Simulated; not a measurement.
# Molecular dynamics of CH2O (part 1 of 2)

The run: molecular dynamics of CH2O (disordered cell, 32 atoms in the cell). Method and program: DFT PBE, scalar-relativistic, plane waves, PAW, no spin polarisation.

It belongs to a series of runs on one base structure; here: dynamics from the start. Figures and captions count atoms from 1; the log counts them from 0 in places.

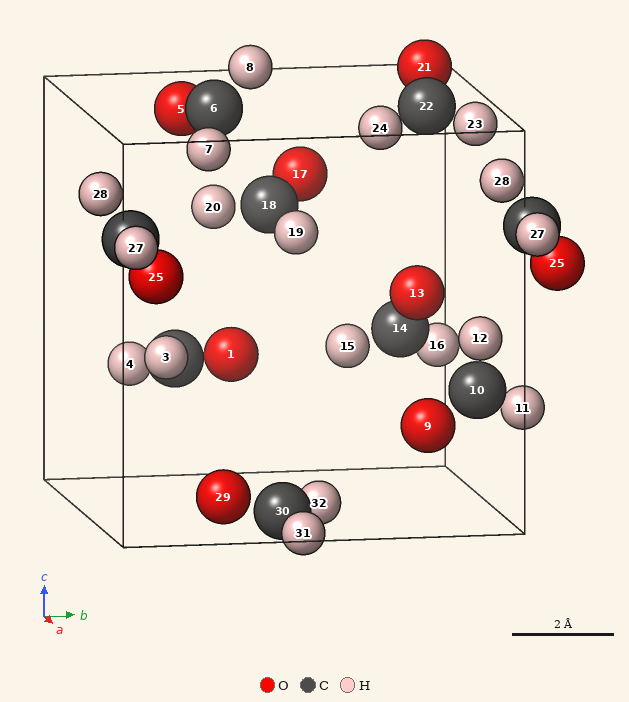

**Figure 1.** The structure as given in the input (spheres-only view of the cell of the calculation, seen slightly off an axis; atoms are numbered from 1 in the order of the input).

### The input
```yaml
accuracy: low
crystal:
  lattice:
    - [8.127136, 0.0, 0.0]
    - [0.0, 8.127136, 0.0]
    - [0.0, 0.0, 8.127136]
  atoms:
    - { symbol: O, position: [0.05073578, 0.45621792, 0.30412314] }
    - { symbol: C, position: [0.08126508, 0.31012227, 0.30366591] }
    - { symbol: H, position: [0.20771369, 0.26327649, 0.32924156] }
    - { symbol: H, position: [-0.01527367, 0.2162812, 0.27801462] }
    - { symbol: O, position: [0.22273363, 0.29829469, -0.05227424] }
    - { symbol: C, position: [0.36033855, 0.3522558, -0.0305623] }
    - { symbol: H, position: [0.46453425, 0.31804995, -0.11295429] }
    - { symbol: H, position: [0.3871306, 0.43759741, 0.0738995] }
    - { symbol: O, position: [0.65312638, -0.17237178, 0.21669586] }
    - { symbol: C, position: [0.64495262, -0.04791106, 0.29907806] }
    - { symbol: H, position: [0.6070123, 0.07246957, 0.24537492] }
    - { symbol: H, position: [0.67682522, -0.04685947, 0.43231497] }
    - { symbol: O, position: [0.2543435, 0.87927139, 0.47704265] }
    - { symbol: C, position: [0.15047497, 0.8578967, 0.37177042] }
    - { symbol: H, position: [0.11702463, 0.73305028, 0.3269602] }
    - { symbol: H, position: [0.08279278, 0.96367852, 0.31640475] }
    - { symbol: O, position: [-0.03444195, 0.64476948, 0.73089793] }
    - { symbol: C, position: [0.0648632, 0.54879697, 0.67463823] }
    - { symbol: H, position: [0.18561953, 0.5912312, 0.6247735] }
    - { symbol: H, position: [0.03940353, 0.41427579, 0.66965152] }
    - { symbol: O, position: [0.28883012, 0.89096291, 1.04264255] }
    - { symbol: C, position: [0.41577998, 0.87148067, 0.96730075] }
    - { symbol: H, position: [0.49761844, 0.976259, 0.93353786] }
    - { symbol: H, position: [0.45712627, 0.74767953, 0.92476254] }
    - { symbol: O, position: [0.89173794, 0.10263473, 0.65004854] }
    - { symbol: C, position: [0.96222287, 0.0255027, 0.75752229] }
    - { symbol: H, position: [1.09835625, 0.01226648, 0.75927137] }
    - { symbol: H, position: [0.8961235, -0.03631503, 0.86057687] }
    - { symbol: O, position: [0.73523445, 0.30140926, 0.07124293] }
    - { symbol: C, position: [0.78306956, 0.43958177, 0.03968798] }
    - { symbol: H, position: [0.91254606, 0.46548904, 0.00555968] }
    - { symbol: H, position: [0.69778346, 0.54710571, 0.04233665] }
basis:
  ecutwfc: 420.0
kpoints:
  mp_grid: { grid: [1, 1, 1] }
hamiltonian:
  xc: pbe
scf:
  occupations: { method: fermi_dirac, width: 0.02 }
  lower_state_search: "off"
md:
  timestep: 0.5
  n_steps: 180
  ensemble: nvt_langevin
  temperature: 1500.0
  initial_velocities: maxwell_boltzmann
  seed: 35202
  friction: 0.02
```

Hardware: 1 thread of Arm Neoverse V1, 24 GiB of memory available, shared host.

Command:
```bash
dft run input.yaml --threads 1 --pin off --max-ram 3072MiB --backend cpu --events-out ev --progress --plain --runs-dir out
```

### What the program printed
```
Warning: md: disabling space-group detection — thermal motion breaks the input geometry's symmetry, so no spatial operation reduces the k-mesh or symmetrises the density; time reversal is kept, so that k and −k are solved as one point where they differ and the mesh holds both, and exact exchange and, on two spinor components, a DFT+U term hold to it where the run has them: on two components no moment then forms, and a state that bears one, which a typed moment (crystal.atoms[].spin; refused beside efield: under a hybrid functional) reaches, can lie lower, under hf by electronvolts; crystal.symmetry.detect: false (a key that needs symmetry detection or time reversal refuses this as the deck is read) with time_reversal: false beside it drops time reversal too
Engine: dft, aarch64-unknown-linux-gnu
Pseudopotentials: kind: paw
Pseudopotential: O, paw, valence charge 6, recommended cutoff 420 eV (normal), O.paw
Pseudopotential: C, paw, valence charge 4, recommended cutoff 420 eV (normal), C.paw
Pseudopotential: H, paw, valence charge 1, recommended cutoff 420 eV (normal), H.paw
Functional definition: PBE
  parameter kappa = 0.804
  parameter beta = 0.06672455060314922
  exchange = pbe_x(kappa = kappa, mu = beta*pi^2/3)
  correlation = pbe_c(beta = beta)
Crystal: 32 atoms, lattice volume = 536.800 Å³
Basis set: ecut = 420 eV, 10443 PW (Γ), exchange–correlation on 120×120×120 points (8 copies of the dense FFT grid, shifted against one another)
Bands: 80, of which v1, the nominal top of the filled ones, is band 48 counted from 1 (47 counted from 0)
Symmetry: 1 space group operations
k-points: 1
Non-local potential: O, projectors of the file, l = 0: 2, l = 1: 2, l = 2: 1
Non-local potential: C, projectors of the file, l = 0: 2, l = 1: 2, l = 2: 1
Non-local potential: H, projectors of the file, l = 0: 2, l = 1: 1
PAW form: soft (Blöchl's): semilocal exchange-correlation on the pseudo side does not see the compensation charge
PAW one-centre angular grid: O, 110 points (default); XC on 64 Gauss nodes
PAW one-centre angular grid: C, 110 points (default); XC on 64 Gauss nodes
PAW one-centre angular grid: H, 110 points (default); XC on 64 Gauss nodes
Initial density: superposition of atomic densities (neutral atoms: chi_scale 0, normalization atom), corrected by the library's trained network
Initial wavefunctions: pseudopotential atomic-orbital guess
Functional: x = pbe(κ = 0.804, μ = 0.2195149727645171), c = pbe(β = 0.06672455060314922)
SCF iter   1: F=—  HF=-6792.162538 eV  |F-HF|=—  |Δ(HF+E_count)|=         —  Δρ=6.04e-3  dr2=1.17e-1  ethr=1.77e-3  ⟨swp⟩=7.0  Hψ=351  notcnv=0  defer=9
preconditioner: auto → Resta (q_TF=auto, 2.048 Å⁻¹)  ε∞=2.4  [insulator: Δε(μ)=3.280 eV  Ē_g=12.075 eV  σ=0.020 eV  W_gap=1.00  n_scr=80 (ndim 8)  ℏωp=14.3 eV  f_vac=0.360  D(μ)=0.00/eV (n_scr^D=0)  ε∞_Penn≈2.4  vacuum switching on, ρ_ref=1.1e-2 e/Å³]
SCF iter   2: F=—  HF=-6792.148092 eV  |F-HF|=—  |Δ(HF+E_count)|=   1.44e-2  Δρ=3.16e-3  dr2=3.07e-2  ethr=1.21e-4  ⟨swp⟩=2.0  Hψ=122  notcnv=0  defer=23
SCF iter   3: F=—  HF=-6792.151709 eV  |F-HF|=—  |Δ(HF+E_count)|=   3.62e-3  Δρ=2.20e-3  dr2=2.47e-2  ethr=3.20e-5  ⟨swp⟩=2.0  Hψ=113  notcnv=0  defer=23
SCF iter   4: F=—  HF=-6792.146987 eV  |F-HF|=—  |Δ(HF+E_count)|=   4.72e-3  Δρ=3.12e-4  dr2=4.42e-4  ethr=2.57e-5  ⟨swp⟩=2.0  Hψ=113  notcnv=0  defer=23
SCF iter   5: F=—  HF=-6792.147074 eV  |F-HF|=—  |Δ(HF+E_count)|=   8.74e-5  Δρ=1.37e-4  dr2=8.56e-5  ethr=4.61e-7  ⟨swp⟩=2.0  Hψ=114  notcnv=0  defer=23
SCF iter   6: F=—  HF=-6792.147052 eV  |F-HF|=—  |Δ(HF+E_count)|=   2.19e-5  Δρ=9.10e-5  dr2=3.90e-5  ethr=8.91e-8  ⟨swp⟩=2.0  Hψ=105  notcnv=0  defer=23
SCF iter   7: F=—  HF=-6792.147054 eV  |F-HF|=—  |Δ(HF+E_count)|=   2.29e-6  Δρ=1.47e-5  dr2=7.23e-7  ethr=4.06e-8  ⟨swp⟩=2.0  Hψ=101  notcnv=0  defer=23
SCF iter   8: F=—  HF=-6792.147535 eV  |F-HF|=—  |Δ(HF+E_count)|=   4.81e-4  Δρ=5.27e-6  dr2=1.21e-7  ethr=7.53e-10  ⟨swp⟩=3.0  Hψ=128  notcnv=0  defer=23
SCF iter   9: F=—  HF=-6792.147535 eV  |F-HF|=—  |Δ(HF+E_count)|=   3.10e-8  Δρ=3.60e-6  dr2=5.97e-8  ethr=3.33e-11  ⟨swp⟩=5.0  Hψ=235  notcnv=0
SCF iter  10: F=-6792.147535 eV  HF=-6792.147535 eV  |F-HF|=2.27e-9  |Δ(HF+E_count)|=   6.08e-9  Δρ=1.06e-6  dr2=5.14e-9  ethr=3.33e-11  ⟨swp⟩=4.0  Hψ=204  notcnv=0
SCF 1 converged in 10 iterations: F = -6792.147535 eV  dr2 = 5.14e-9
  greatest PAW one-centre occupation: 0.879 electrons in one spin orbital (limit 2), on the O atom at site 0 (counted from 0), in its partial waves of l = 0
md step     0: t =     0.00 fs  T =  1453.1 K  F+E_penalty+E_count = -6792.14753510 eV  E_kin = 6.010590 eV  (10 SCF iters)
Initial density: handed on by an earlier stage of this run
Initial wavefunctions: those handed on with the density
iter 1 solved again at ethr=8.23e-5 eV; its pass at ethr=3.10e-3 eV (dr2=7.90e-2 eV) is discarded
SCF iter   1: F=—  HF=-6792.034309 eV  |F-HF|=—  |Δ(HF+E_count)|=         —  Δρ=5.27e-3  dr2=8.03e-2  ethr=8.23e-5  ⟨swp⟩=4.0  Hψ=378  notcnv=0
preconditioner: auto → Resta (q_TF=auto, 2.048 Å⁻¹)  ε∞=2.4  [insulator: Δε(μ)=2.972 eV  Ē_g=12.066 eV  σ=0.020 eV  W_gap=1.00  n_scr=80 (ndim 8)  ℏωp=14.3 eV  f_vac=0.367  D(μ)=0.00/eV (n_scr^D=0)  ε∞_Penn≈2.4  vacuum switching on, ρ_ref=1.1e-2 e/Å³]
SCF iter   2: F=—  HF=-6792.017237 eV  |F-HF|=—  |Δ(HF+E_count)|=   1.71e-2  Δρ=2.46e-3  dr2=1.55e-2  ethr=8.23e-5  ⟨swp⟩=2.0  Hψ=151  notcnv=0
SCF iter   3: F=—  HF=-6792.015760 eV  |F-HF|=—  |Δ(HF+E_count)|=   1.48e-3  Δρ=1.33e-3  dr2=6.87e-3  ethr=1.61e-5  ⟨swp⟩=2.0  Hψ=159  notcnv=0
SCF iter   4: F=—  HF=-6792.014450 eV  |F-HF|=—  |Δ(HF+E_count)|=   1.31e-3  Δρ=2.30e-4  dr2=1.62e-4  ethr=7.16e-6  ⟨swp⟩=2.0  Hψ=134  notcnv=0
SCF iter   5: F=—  HF=-6792.014456 eV  |F-HF|=—  |Δ(HF+E_count)|=   5.93e-6  Δρ=6.14e-5  dr2=1.49e-5  ethr=1.69e-7  ⟨swp⟩=2.0  Hψ=98  notcnv=0
SCF iter   6: F=—  HF=-6792.014911 eV  |F-HF|=—  |Δ(HF+E_count)|=   4.56e-4  Δρ=4.34e-5  dr2=9.03e-6  ethr=1.55e-8  ⟨swp⟩=2.0  Hψ=126  notcnv=0
SCF iter   7: F=—  HF=-6792.014910 eV  |F-HF|=—  |Δ(HF+E_count)|=   1.21e-6  Δρ=6.54e-6  dr2=1.69e-7  ethr=9.41e-9  ⟨swp⟩=2.0  Hψ=122  notcnv=0
SCF iter   8: F=—  HF=-6792.014910 eV  |F-HF|=—  |Δ(HF+E_count)|=   7.44e-8  Δρ=3.84e-6  dr2=7.13e-8  ethr=3.33e-11  ⟨swp⟩=5.0  Hψ=233  notcnv=0
SCF iter   9: F=-6792.014910 eV  HF=-6792.014910 eV  |F-HF|=7.32e-9  |Δ(HF+E_count)|=   7.37e-9  Δρ=1.52e-6  dr2=1.06e-8  ethr=3.33e-11  ⟨swp⟩=4.0  Hψ=226  notcnv=0
SCF 2 converged in 9 iterations: F = -6792.014910 eV  dr2 = 1.06e-8
  greatest PAW one-centre occupation: 0.880 electrons in one spin orbital (limit 2), on the O atom at site 0 (counted from 0), in its partial waves of l = 0
md step     1: t =     0.50 fs  T =  1358.6 K  F+E_penalty+E_count = -6792.01491028 eV  E_kin = 5.619631 eV  (9 SCF iters)
[... from here on the SCF iterations and repeated set-up lines of each step are left out, up to the last step ...]
md step     2: t =     1.00 fs  T =  1190.4 K  F+E_penalty+E_count = -6791.65097746 eV  E_kin = 4.923840 eV  (9 SCF iters)
md step     3: t =     1.50 fs  T =  1104.8 K  F+E_penalty+E_count = -6791.13039821 eV  E_kin = 4.569996 eV  (9 SCF iters)
md step     4: t =     2.00 fs  T =  1014.7 K  F+E_penalty+E_count = -6790.62405324 eV  E_kin = 4.197175 eV  (9 SCF iters)
md step     5: t =     2.50 fs  T =   974.1 K  F+E_penalty+E_count = -6790.27939625 eV  E_kin = 4.029051 eV  (7 SCF iters)
md step     6: t =     3.00 fs  T =   967.0 K  F+E_penalty+E_count = -6790.09465061 eV  E_kin = 4.000006 eV  (7 SCF iters)
md step     7: t =     3.50 fs  T =  1007.9 K  F+E_penalty+E_count = -6790.05479950 eV  E_kin = 4.168983 eV  (7 SCF iters)
md step     8: t =     4.00 fs  T =   982.2 K  F+E_penalty+E_count = -6790.09495044 eV  E_kin = 4.062515 eV  (7 SCF iters)
md step     9: t =     4.50 fs  T =   954.4 K  F+E_penalty+E_count = -6790.11822677 eV  E_kin = 3.947769 eV  (7 SCF iters)
md step    10: t =     5.00 fs  T =   886.8 K  F+E_penalty+E_count = -6790.09502233 eV  E_kin = 3.668139 eV  (9 SCF iters)
md step    11: t =     5.50 fs  T =   947.9 K  F+E_penalty+E_count = -6790.04808544 eV  E_kin = 3.920984 eV  (7 SCF iters)
md step    12: t =     6.00 fs  T =   979.6 K  F+E_penalty+E_count = -6789.96950841 eV  E_kin = 4.052090 eV  (7 SCF iters)
md step    13: t =     6.50 fs  T =   982.0 K  F+E_penalty+E_count = -6789.88779827 eV  E_kin = 4.061838 eV  (7 SCF iters)
md step    14: t =     7.00 fs  T =   911.6 K  F+E_penalty+E_count = -6789.83961565 eV  E_kin = 3.770808 eV  (7 SCF iters)
md step    15: t =     7.50 fs  T =   972.4 K  F+E_penalty+E_count = -6789.81500346 eV  E_kin = 4.022226 eV  (7 SCF iters)
md step    16: t =     8.00 fs  T =   971.5 K  F+E_penalty+E_count = -6789.81519209 eV  E_kin = 4.018410 eV  (7 SCF iters)
md step    17: t =     8.50 fs  T =   968.4 K  F+E_penalty+E_count = -6789.84499675 eV  E_kin = 4.005411 eV  (7 SCF iters)
md step    18: t =     9.00 fs  T =   931.2 K  F+E_penalty+E_count = -6789.90899114 eV  E_kin = 3.851744 eV  (7 SCF iters)
md step    19: t =     9.50 fs  T =  1011.0 K  F+E_penalty+E_count = -6790.03372117 eV  E_kin = 4.181959 eV  (7 SCF iters)
md step    20: t =    10.00 fs  T =  1093.4 K  F+E_penalty+E_count = -6790.23213641 eV  E_kin = 4.522449 eV  (8 SCF iters)
md step    21: t =    10.50 fs  T =  1165.2 K  F+E_penalty+E_count = -6790.49905105 eV  E_kin = 4.819781 eV  (7 SCF iters)
md step    22: t =    11.00 fs  T =  1236.8 K  F+E_penalty+E_count = -6790.78316787 eV  E_kin = 5.115713 eV  (7 SCF iters)
md step    23: t =    11.50 fs  T =  1293.4 K  F+E_penalty+E_count = -6791.01450313 eV  E_kin = 5.350052 eV  (7 SCF iters)
md step    24: t =    12.00 fs  T =  1282.3 K  F+E_penalty+E_count = -6791.11032107 eV  E_kin = 5.304156 eV  (7 SCF iters)
md step    25: t =    12.50 fs  T =  1235.1 K  F+E_penalty+E_count = -6791.02963284 eV  E_kin = 5.108829 eV  (7 SCF iters)
md step    26: t =    13.00 fs  T =  1194.9 K  F+E_penalty+E_count = -6790.80046522 eV  E_kin = 4.942633 eV  (7 SCF iters)
md step    27: t =    13.50 fs  T =  1118.6 K  F+E_penalty+E_count = -6790.49223847 eV  E_kin = 4.626754 eV  (7 SCF iters)
md step    28: t =    14.00 fs  T =  1038.6 K  F+E_penalty+E_count = -6790.20896311 eV  E_kin = 4.296024 eV  (7 SCF iters)
md step    29: t =    14.50 fs  T =  1007.9 K  F+E_penalty+E_count = -6790.02675384 eV  E_kin = 4.168994 eV  (7 SCF iters)
md step    30: t =    15.00 fs  T =   969.4 K  F+E_penalty+E_count = -6789.99020315 eV  E_kin = 4.009908 eV  (9 SCF iters)
md step    31: t =    15.50 fs  T =  1009.9 K  F+E_penalty+E_count = -6790.11486549 eV  E_kin = 4.177414 eV  (7 SCF iters)
md step    32: t =    16.00 fs  T =  1040.2 K  F+E_penalty+E_count = -6790.30938722 eV  E_kin = 4.302619 eV  (7 SCF iters)
md step    33: t =    16.50 fs  T =  1076.7 K  F+E_penalty+E_count = -6790.48528933 eV  E_kin = 4.453636 eV  (7 SCF iters)
md step    34: t =    17.00 fs  T =  1126.9 K  F+E_penalty+E_count = -6790.59989974 eV  E_kin = 4.661297 eV  (7 SCF iters)
md step    35: t =    17.50 fs  T =  1128.9 K  F+E_penalty+E_count = -6790.64307944 eV  E_kin = 4.669548 eV  (7 SCF iters)
md step    36: t =    18.00 fs  T =  1124.9 K  F+E_penalty+E_count = -6790.63703875 eV  E_kin = 4.652797 eV  (7 SCF iters)
md step    37: t =    18.50 fs  T =  1171.5 K  F+E_penalty+E_count = -6790.59463558 eV  E_kin = 4.845595 eV  (7 SCF iters)
md step    38: t =    19.00 fs  T =  1153.2 K  F+E_penalty+E_count = -6790.51523036 eV  E_kin = 4.770092 eV  (7 SCF iters)
md step    39: t =    19.50 fs  T =  1205.4 K  F+E_penalty+E_count = -6790.40760866 eV  E_kin = 4.985743 eV  (7 SCF iters)
md step    40: t =    20.00 fs  T =  1178.3 K  F+E_penalty+E_count = -6790.27167406 eV  E_kin = 4.873668 eV  (9 SCF iters)
md step    41: t =    20.50 fs  T =  1134.0 K  F+E_penalty+E_count = -6790.12484096 eV  E_kin = 4.690471 eV  (7 SCF iters)
md step    42: t =    21.00 fs  T =  1199.1 K  F+E_penalty+E_count = -6790.00340498 eV  E_kin = 4.959693 eV  (7 SCF iters)
md step    43: t =    21.50 fs  T =  1272.5 K  F+E_penalty+E_count = -6789.93728419 eV  E_kin = 5.263289 eV  (7 SCF iters)
md step    44: t =    22.00 fs  T =  1219.5 K  F+E_penalty+E_count = -6789.87225602 eV  E_kin = 5.044268 eV  (7 SCF iters)
md step    45: t =    22.50 fs  T =  1209.0 K  F+E_penalty+E_count = -6789.78379975 eV  E_kin = 5.000901 eV  (7 SCF iters)
md step    46: t =    23.00 fs  T =  1205.0 K  F+E_penalty+E_count = -6789.69935681 eV  E_kin = 4.984466 eV  (7 SCF iters)
md step    47: t =    23.50 fs  T =  1176.3 K  F+E_penalty+E_count = -6789.62999673 eV  E_kin = 4.865565 eV  (7 SCF iters)
md step    48: t =    24.00 fs  T =  1154.9 K  F+E_penalty+E_count = -6789.54565319 eV  E_kin = 4.776880 eV  (7 SCF iters)
md step    49: t =    24.50 fs  T =  1137.5 K  F+E_penalty+E_count = -6789.43813865 eV  E_kin = 4.705092 eV  (7 SCF iters)
md step    50: t =    25.00 fs  T =  1136.4 K  F+E_penalty+E_count = -6789.34636700 eV  E_kin = 4.700699 eV  (9 SCF iters)
md step    51: t =    25.50 fs  T =  1032.4 K  F+E_penalty+E_count = -6789.26034843 eV  E_kin = 4.270488 eV  (7 SCF iters)
md step    52: t =    26.00 fs  T =  1037.4 K  F+E_penalty+E_count = -6789.20203119 eV  E_kin = 4.290907 eV  (7 SCF iters)
md step    53: t =    26.50 fs  T =  1069.2 K  F+E_penalty+E_count = -6789.16303395 eV  E_kin = 4.422520 eV  (7 SCF iters)
```

Run time: the PBE dynamics run behind this (32 atoms in its input) took 9.9 min (wall time) on one thread of Arm Neoverse V1. The machine was shared with other jobs. The program was a development build.
